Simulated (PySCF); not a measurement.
Excited-state calculation of C5H4AlBr

The run: excited-state calculation of C5H4AlBr. Method and program: TDDFT wB97X-D/def2-SVPD, vertical, gas phase, core orbitals frozen in the response (PySCF 2.14.0).

The geometry comes from this level: GFN2-xTB. It belongs to a series of runs on one base structure; here: H on Al replaced by propynyl.

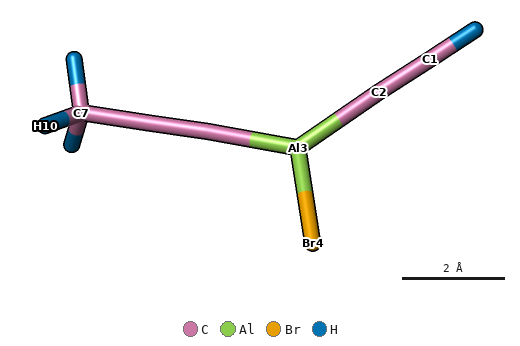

Fig. 1: The structure (stick view, seen at a tilt; atoms are numbered from 1 in the order of the input). Sticks mark near contacts.

Input
```
{"job": {"kind": "uv", "xc": "wB97X-D", "basis": "def2-SVPD", "nstates": 8, "ntriplets": 3}, "charge": 0, "multiplicity": 1}
C      3.843284     0.076184     1.471933
C      2.923222     0.113430     0.685294
Al     1.510264     0.172802    -0.639389
Br     2.200724     0.542768    -2.763742
C     -0.383253    -0.050205    -0.370977
C     -1.584140    -0.200026    -0.257933
C     -3.009242    -0.379264    -0.108301
H      4.635011     0.042933     2.168406
H     -3.226341    -0.871974     0.839661
H     -3.393325    -0.992480    -0.923437
H     -3.510780     0.588423    -0.127477
```

The first line tells a small driver script what to run in PySCF; the rest is the geometry in Å.

Run on 1 CPU thread, shared host.

Command:
```bash
OMP_NUM_THREADS=1 python <driver script> task.json out
```

The program's output
```
coarse grid: 49472 points
cycle   1  E = -3008.8915012708  dE = -3.635e-01  |g| = 4.448e-01  |ddm| = 8.141e+00
cycle   2  E = -3008.9278756674  dE = -3.637e-02  |g| = 3.142e-01  |ddm| = 5.264e+00
cycle   3  E = -3008.9518330702  dE = -2.396e-02  |g| = 9.887e-02  |ddm| = 8.850e-01
cycle   4  E = -3008.9540076520  dE = -2.175e-03  |g| = 3.937e-02  |ddm| = 2.574e-01
cycle   5  E = -3008.9544409766  dE = -4.333e-04  |g| = 6.499e-03  |ddm| = 2.650e-01
cycle   6  E = -3008.9544510715  dE = -1.009e-05  |g| = 2.026e-03  |ddm| = 3.663e-02
cycle   7  E = -3008.9544520900  dE = -1.019e-06  |g| = 1.217e-03  |ddm| = 1.009e-02
final grid: 102496 points
cycle   8  E = -3008.9546465382  dE = -7.225e-07  |g| = 1.836e-03  |ddm| = 1.851e-02
cycle   9  E = -3008.9546457240  dE =  8.142e-07  |g| = 2.604e-03  |ddm| = 7.937e-03
cycle  10  E = -3008.9546473779  dE = -1.654e-06  |g| = 1.201e-04  |ddm| = 4.408e-03
cycle  11  E = -3008.9546473828  dE = -4.914e-09  |g| = 5.629e-05  |ddm| = 4.799e-04
cycle  12  E = -3008.9546473845  dE = -1.665e-09  |g| = 3.767e-05  |ddm| = 2.823e-04
cycle  13  E = -3008.9546473851  dE = -6.085e-10  |g| = 1.057e-05  |ddm| = 9.900e-05
```

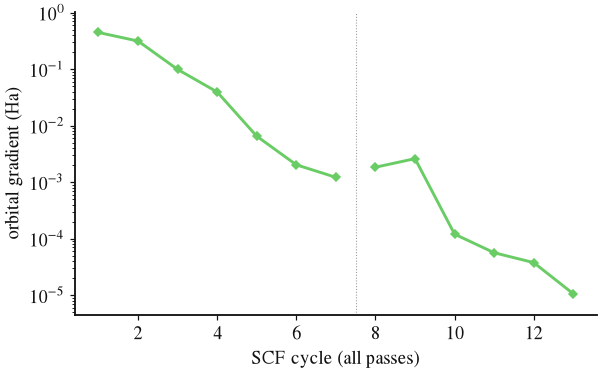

Fig. 2: Convergence of the self-consistent field: orbital gradient against the SCF cycle. The dotted line marks the change from a coarse to the final integration grid. The first 7 cycles use a coarse grid, the final grid takes over at cycle 8, and the field converges after 13 cycles in all.

```
converged SCF energy = -3008.9546473851

Static polarisability (au): isotropic 103.978, principal 71.999 102.043 137.891

Singlet excitations
state   eV       nm        f      main configurations
  1   4.9782    249.1   0.00015   H->L 0.85
  2   5.3001    233.9   0.00016   H-2->L 0.65, H-4->L 0.19
  3   5.4915    225.8   0.07034   H-1->L 0.73
  4   5.7909    214.1   0.03036   H-3->L 0.61
  5   5.8851    210.7   0.00000   H-4->L 0.68, H-2->L 0.22
  6   6.1670    201.0   0.00077   H-1->L+2 0.38, H-1->L+1 0.24, H-1->L+5 0.19
  7   6.3476    195.3   0.00105   H-3->L+2 0.29, H-3->L+1 0.19, H-3->L+5 0.17
  8   6.4544    192.1   0.04692   H-5->L 0.70, H-3->L 0.17

Triplet excitations (Tamm-Dancoff, eV): 4.5676 4.7455 4.7681
```

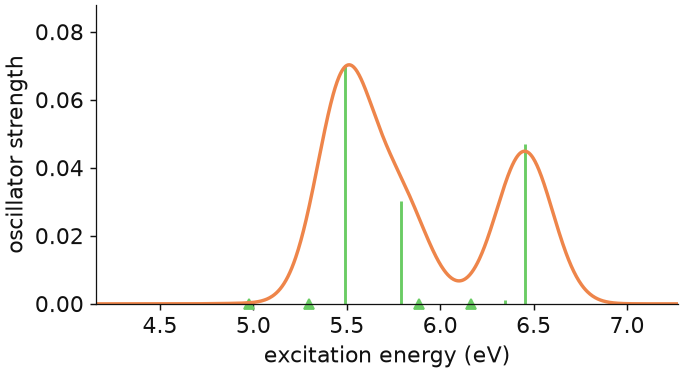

Fig. 3: Computed excitations as sticks (degenerate states added up, dark ones marked on the axis), with a Gaussian envelope of 0.35 eV full width at half maximum, scaled to the tallest. Of the 8 states the lowest lies at 4.98 eV (f = 0.000); the strongest line is at 5.49 eV, or 226 nm (f = 0.070).

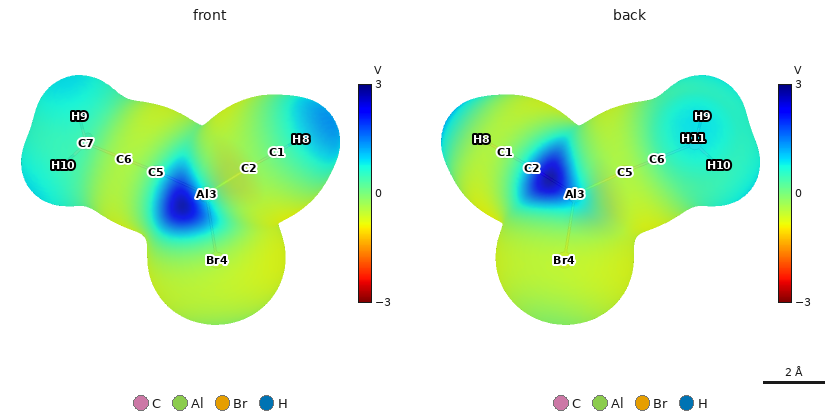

Fig. 4: The molecular electrostatic potential painted on the density surface at 0.001 e/bohr³, seen at a tilt and from behind; red is negative and blue positive. Its dipole moment is 2.75 D.

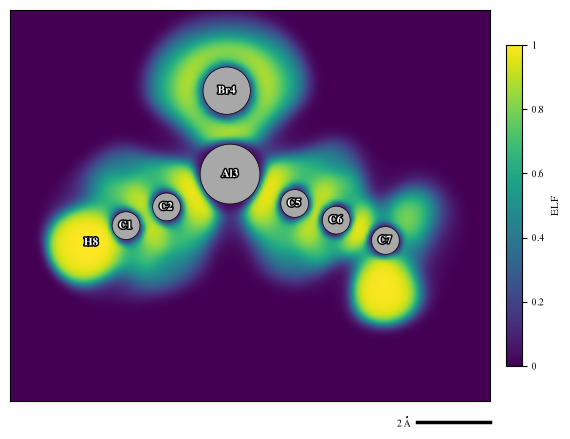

Fig. 5: Electron localisation function on the plane of atoms C2, Al3 and C5. Grey discs, where drawn, cover atomic cores. Atoms in the plane: C, Al, Br and H. C–C (1.21 Å): the ELF peaks at about 0.85 between the atoms; a double or triple bond. C–Al (1.93 Å): the ELF peaks at about 0.95 between the atoms (a polar covalent bond). Al–Br (2.26 Å): the ELF peaks at about 0.85 in the valence shell of Br, 1.1 Å from its nucleus, and is about 0.85 at the midpoint.

Key numbers

- outcome: converged
- total energy: −3008.954647 hartree
- HOMO: −9.72 eV
- LUMO: −0.14 eV
- dipole moment: 2.75 D
- mean polarisability: 103.98 a.u.
- lowest singlet excitation: 4.98 eV
- wall time: 81 s
- peak memory: 0.9 GiB

Spin–orbit coupling is left out, which matters for the heavy atoms.

Hardware used: one thread of Arm Neoverse N1. The machine was shared with other jobs.
